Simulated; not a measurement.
# C2H2F6HfO (SMILES FC(F)(F)C[O][Hf]([F])([F])[F]): what the fields show

```yaml
atoms:
  - { symbol: F, position_ang: [-0.7093, -0.1366, -2.0847] }
  - { symbol: C, position_ang: [-1.4998, -0.0196, -1.0139] }
  - { symbol: F, position_ang: [-2.6641, 0.4994, -1.4131] }
  - { symbol: F, position_ang: [-1.7317, -1.2520, -0.5530] }
  - { symbol: C, position_ang: [-0.8764, 0.8661, 0.0471] }
  - { symbol: O, position_ang: [0.3276, 0.3477, 0.4726] }
  - { symbol: Hf, position_ang: [1.9574, -0.5564, 0.8993] }
  - { symbol: F, position_ang: [1.5933, -2.3059, 1.5540] }
  - { symbol: F, position_ang: [3.0705, -0.6770, -0.6396] }
  - { symbol: F, position_ang: [2.8666, 0.4349, 2.2476] }
  - { symbol: H, position_ang: [-1.5892, 0.9387, 0.8747] }
  - { symbol: H, position_ang: [-0.7450, 1.8607, -0.3909] }
```

Geometry: PBE0-D4/def2-TZVP; core potentials replace the inner electrons of Hf.

These are results of RKS PBE0-D4/def2-TZVPP, not measurements.

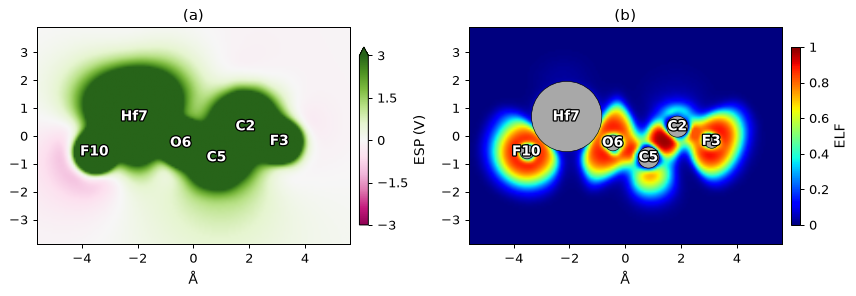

Figure 1. (a) electrostatic potential; (b) electron localisation function on the plane of atoms C2, C5 and O6. Grey discs cover the atomic cores in the ELF map.

Interpret the plot.

Answer.
- The plane passes through C, F, O and Hf nuclei.
- C–F (1.34 Å): the ELF peaks at about 0.80 between the atoms: a shared but strongly polarised pair.
- C–O (1.38 Å): the ELF peaks at about 0.90 between the atoms (a shared but strongly polarised pair).
- C–C (1.52 Å): the ELF peaks at about 1 between the atoms, as expected for a shared electron pair.
- Hf–F (1.90 Å): the ELF peaks at about 0.80 in the valence shell of F, 0.5 Å from its nucleus, and drops to about 0.20 between the two atoms.
- Hf–O (1.91 Å): the ELF peaks at about 0.80 in the valence shell of O, 0.5 Å from its nucleus, and drops to about 0.20 between the two atoms.
- The ELF also peaks beside F3, away from the bonds: lone-pair regions.
- In this plane, outside the dense part of the molecule, the potential is most negative (−1.0 V) near F10.

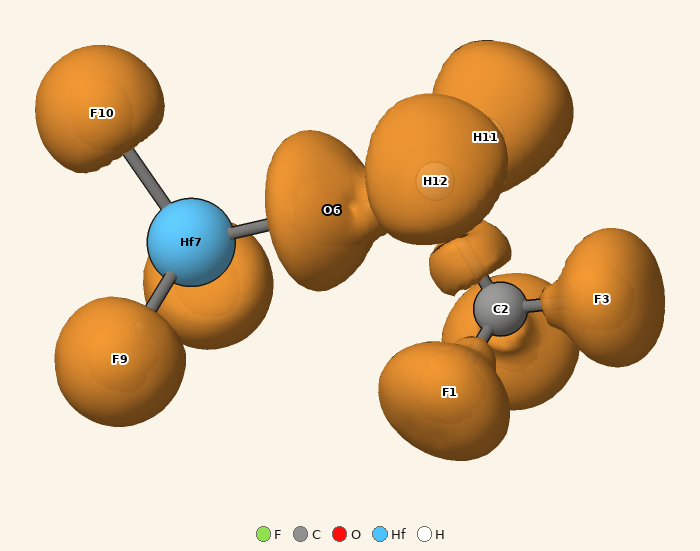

Figure 2. Isosurface of the electron localisation function at 0.75 (orange), seen at a tilt. Only the valence region is drawn (cores and ρ < 0.01 e/Å³ removed).

What do the ELF domains correspond to?

Answer. The surface consists of one region between bonded C–C atoms (shared pairs), two regions around hydrogen nuclei, three regions on F in which the atom's valence shell and bonds are merged, one region on O in which the atom's valence shell and bonds are merged and three regions wrapped around F (the valence shell of each).

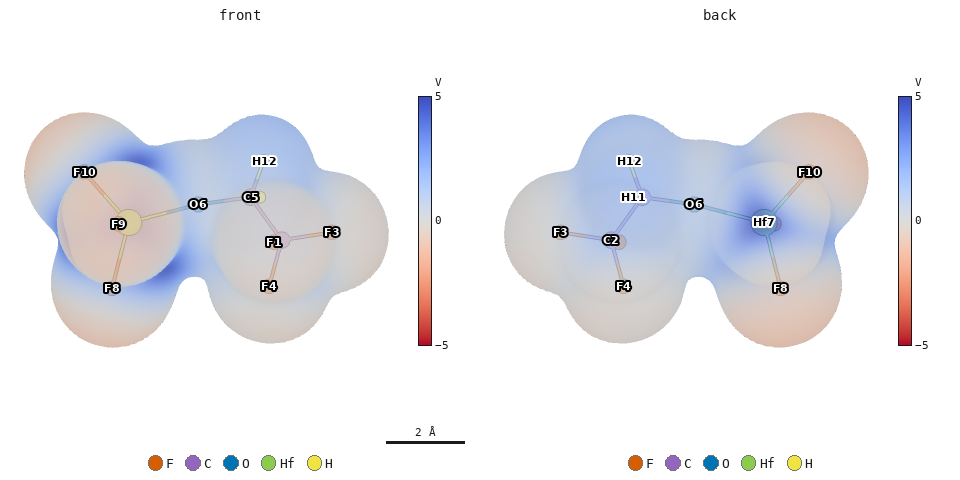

Figure 3. The molecular electrostatic potential painted on the density surface at 0.002 e/bohr³, seen from the front and from behind; red is negative and blue positive.

Where is the surface potential most negative and most positive?

Answer. The most negative region (about −0.9 V, or −21 kcal/mol for a unit charge) lies over F8 and F9, the most positive (about +4.4 V, or +101 kcal/mol for a unit charge) over Hf7.

The PBE0-D4/def2-TZVPP single point behind this (12 atoms in its input) took 3.8 s of wall time on one NVIDIA H100 GPU, with 2 threads of AMD EPYC 7R13. The command was `dft run in.yaml --threads 2 --pin off --events-out ev --progress --plain --max-ram 22528MiB --backend cuda --devices 0, --max-vram 18GiB`. The host and GPU were shared, so the time is rough. The program was a development build.
